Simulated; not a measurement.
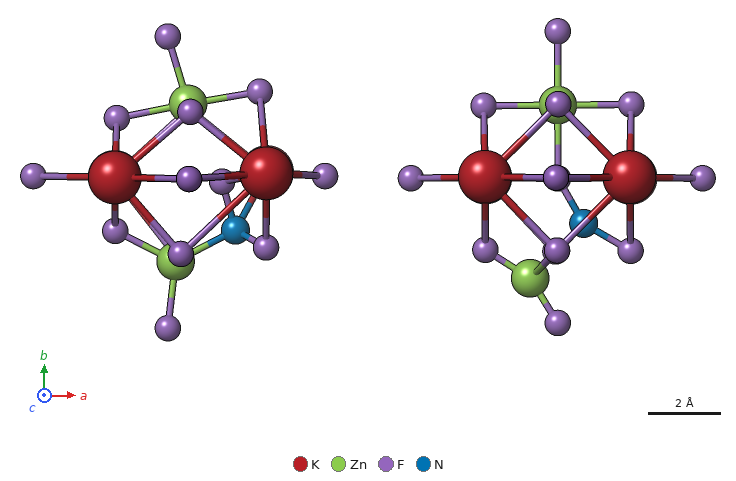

Two geometries of a defect cell of composition K8Zn8F24N (cell charge +1), drawn at one scale. One is the start of a relaxation, the other its converged end. The picture is a ball-and-stick view of the atoms within 4.2 Å of the atom that moves most (axes of the cell of the calculation (origin shifted)), seen along the c axis.

Level of theory: DFT, PBEsol, PAW, plane waves. (plane-wave cutoff 420 eV; k-point mesh 1 × 1 × 1; mesh shifted by (0.25, 0.25, 0.25); no spin polarisation; atoms relaxed in a fixed cell; force threshold 0.03 eV/Å; at most 80 steps)

Question: Which one is relaxed?

Answer: The left one is the relaxed one. An F atom moves most: 0.90 Å roughly along +a. By element the largest moves are F 0.90 Å, N 0.71 Å, Zn 0.60 Å, K 0.31 Å. The cell doesn't change. Near-neighbour distances that change, for instance: F–K 2.910 → 3.742 Å, F–K 2.832 → 3.618 Å, F–K 2.870 → 3.604 Å, F–K 2.924 → 3.455 Å. Bond angles that change, for instance: F–N–F 150.0° → 102.2°, F–Zn–F 154.0° → 110.1°, K–N–F 79.3° → 122.3°. Over 25 geometry steps the energy falls by 8.348 eV per cell of the calculation. Largest force component: 14 eV/Å at the start, 0.0037 eV/Å at the end.

Limits of the set-up: the periodic images lie only 8.1 Å apart, so the values are limited by the cell's size; the cell is charged, on a uniform background, and energies carry no finite-size correction.

Run time: the PBEsol relaxation behind this (41 atoms in its input) took 1.8 min (wall time) on 7 threads of Arm Neoverse V2. Command: `dft run in.yaml --threads 7 --pin off --max-ram 13300MiB --runs-dir r --events-out ev --progress --plain`. The host was shared, so the time is rough. The program was a development build.
